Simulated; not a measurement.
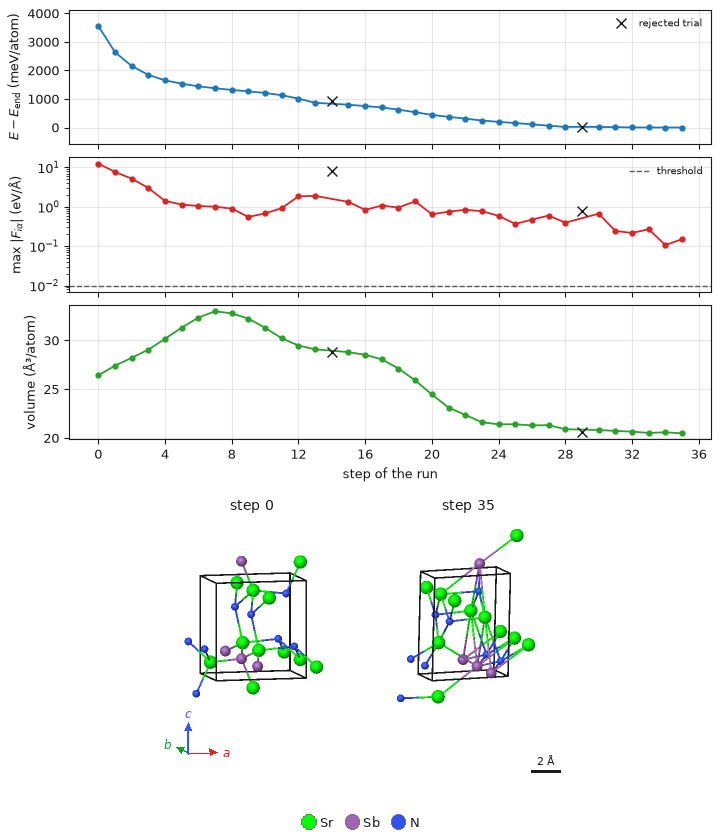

First and last geometry of a relaxation of solid Sr₃SbN₃ (built on the Zn3PBr3-6 type type), with the history of the run. A ball-and-stick model of the cell of the calculation, seen slightly off an axis.

The calculation used DFT, PBEsol, plane waves, PAW. Settings: plane-wave cutoff 420 eV; k-point mesh 4 × 6 × 4; occupations fermi dirac; smearing width 0.03 eV; no spin polarisation; cell and atoms relaxed; force threshold 0.01 eV/Å; at most 120 steps.

### Did the run converge, and what did it change?

The run was cut off at its time limit before the relaxation converged, so the last structure is only a point on the way. The largest move relative to the cell is that of a Sr atom, 2.44 Å along [2 0 3]. Largest moves by element: Sr 2.44 Å, Sb 1.86 Å, N 1.30 Å. The volume changes by −22.5 %, with a 6.617 → 5.577 Å (−15.7 %), b 4.019 → 3.515 Å (−12.5 %), c 6.955 → 7.317 Å (+5.2 %), β 90.6° → 87.5°. Among the contacts that change: Sb–Sr 7.788 → 3.340 Å, N–Sr 6.547 → 2.973 Å, Sr–Sr 3.578 → 6.722 Å, N–Sr 4.932 → 2.392 Å. New near contacts form, among them: N–Sb (4.09 → 1.97 Å), N–Sr (4.20 → 2.76 Å), N–Sr (4.75 → 2.49 Å), N–Sr (4.93 → 2.39 Å). Near contacts open, among them: N–Sr (2.44 → 4.77 Å). Among the angles between lasting bonds that change: Sr–Sb–Sr 108.9° → 61.7°, Sr–Sb–Sr 108.1° → 68.1°, Sr–N–Sr 118.4° → 90.3°. The space group stays Pm (No. 6). The energy falls by 3566 meV per atom in 33 accepted moves (35 points after the start). Largest force component: 13 eV/Å at the start, 0.15 eV/Å at the end. The pressure goes from 25.26 to 0.06 GPa. The line search rejected the trial steps at points 14, 29 of the run, counted from 0.

Run time: the PBEsol relaxation behind this (7 atoms in its input) was stopped at its time limit after 5.7 min of wall time on 4 threads of Arm Neoverse V1, with a peak memory of 0.65 GiB. Launch command: `dft run input.yaml --threads 4 --pin off --max-ram 4608MiB --backend cpu --events-out ev --progress --plain --runs-dir out`. The host was shared, and the program was a development build.
